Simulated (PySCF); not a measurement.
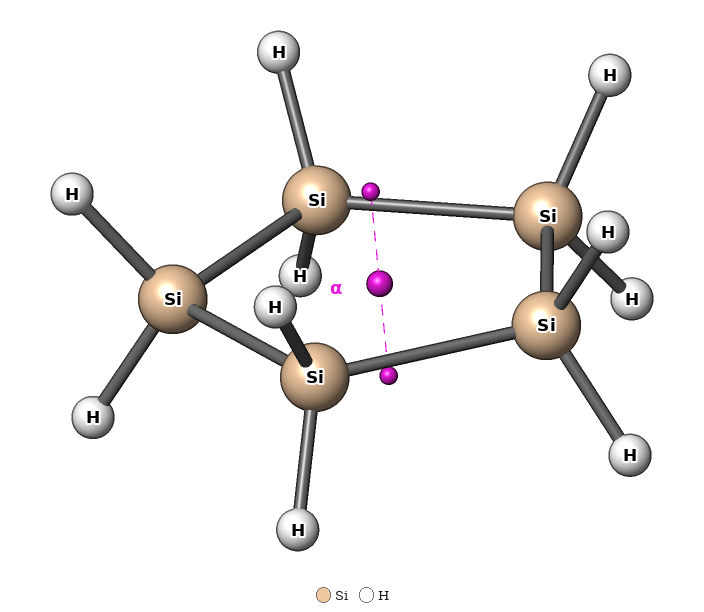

The small points mark where nucleus-independent chemical shifts (NICS) were computed: at the centre of each lettered ring and 1 Å above and below it. Computed geometry: PBE0-D3(BJ)/def2-SVP optimisation. No frequency run is at hand to confirm it as a minimum. Level of theory: GIAO PBE0/pcSseg-1 NMR shielding, non-relativistic, IEF-PCM chloroform (PySCF 2.14.0).

Give NICS(0), NICS(1) and the out-of-plane component NICS(1)zz for each ring (means of the two sides).

```csv
ring,members,NICS(0),NICS(1),NICS(1)zz
α,Si5,−2.3,−2.8,0.7
```

Values in ppm.

**What do the values say about the ring currents?**

Ring α: weak, as in a non-aromatic ring. NICS is one index among several.

Run time: the PBE0/pcSseg-1 NMR shielding run behind this (15 atoms in its input) needed 30 s (wall time) on one thread (processor not recorded).
